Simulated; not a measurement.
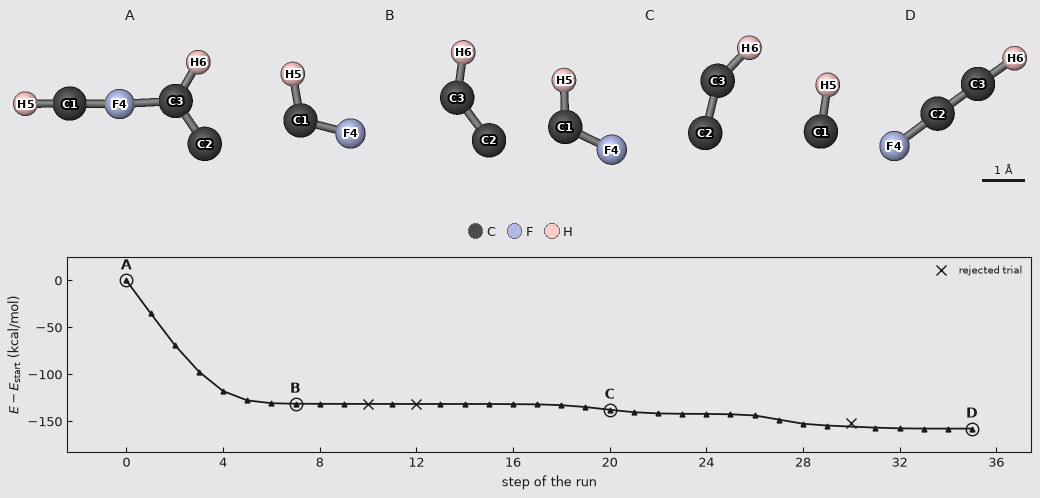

Frames of a relaxation of C3H2F (charge +1), marked on the history of the run. A ball-and-stick model, seen face on.



Theory: RKS PBE-D4/def2-SVP.

Input file:
```yaml
crystal:
  periodic: [false, false, false]
  atoms:
    - {symbol: C, position_ang: [-0.379010, 1.067046, -1.013082]}
    - {symbol: C, position_ang: [-0.318190, -1.809576, 0.840165]}
    - {symbol: C, position_ang: [0.295156, -0.716599, 0.717480]}
    - {symbol: F, position_ang: [-0.092639, 0.202683, -0.211282]}
    - {symbol: H, position_ang: [-0.644348, 1.825018, -1.729210]}
    - {symbol: H, position_ang: [1.139041, -0.568562, 1.395919]}
basis:
  gaussian: {orbitals: def2-SVP}
total_charge: 1
hamiltonian: {xc: pbe, dispersion: d4}
relax: {f_tol: 0.03, max_steps: 250}
```

Launched with:
```bash
dft run in.yaml --threads 2 --pin off --events-out ev --progress --plain --max-ram 4352MiB
```

### What happens along the run?

After 32 accepted moves (35 points after the start) the energy has fallen by 157.7 kcal/mol. Largest force component: 5.9 eV/Å at the start, 0.0039 eV/Å at the end. The line search rejected the trial steps at points 10, 12, 30 of the run, counted from 0. C2 moves most after the best rigid fit: 1.36 Å. By element the largest moves are C 1.36 Å, F 1.03 Å, H 0.89 Å. Near-neighbour distances that change, for instance: C3–F4 1.363 → 2.532 Å, C2–F4 2.282 → 1.312 Å, C1–F4 1.213 → 1.820 Å, C1–H5 1.076 → 1.148 Å. New bonds form, among them: C2–F4 (2.28 → 1.31 Å). Bonds break, among them: C1–F4 (1.21 → 1.82 Å), C3–F4 (1.36 → 2.53 Å). Bond angles that change, for instance: C2–C3–H6 115.7° → 178.9°. The run took 22 s on 2 threads of Intel Xeon 6975P-C (shared host). From step 0 to 7: F4 moves most (1.01 Å), energy −131.2 kcal/mol. From step 7 to 20: C2 moves most (1.09 Å), energy −6.35 kcal/mol. From step 20 to 35: C2 moves most (0.82 Å), energy −20.1 kcal/mol.

```
step  E − E(0), kcal/mol  largest force component, eV/Å      note
   0                0.00                         5.8605          
   1              -34.77                         4.4736          
   2              -68.60                         4.1261          
   3              -96.97                         3.1110          
   4             -117.68                         2.5021          
   5             -127.62                         1.1950          
   6             -130.60                         0.7232          
   7             -131.21                         0.3011          
   8             -131.29                         0.1582          
   9             -131.34                         0.3901          
  10             -130.99                         0.4215  rejected
  11             -131.42                         0.1559          
  13             -131.44                         0.0558          
  14             -131.44                         0.1995          
  15             -131.45                         0.2799          
  17             -131.83                         0.7487          
  18             -132.70                         1.0473          
  19             -134.66                         1.0687          
  21             -140.18                         0.7255          
  22             -141.48                         0.6637          
  23             -141.89                         0.1632          
  24             -142.01                         0.1668          
  26             -143.61                         0.8103          
  27             -148.01                         1.5658          
  28             -152.45                         0.8990          
  30             -152.14                         3.7950  rejected
  31             -156.61                         0.6976          
  32             -157.36                         0.2032          
  34             -157.65                         0.0690          
  35             -157.66                         0.0039
```
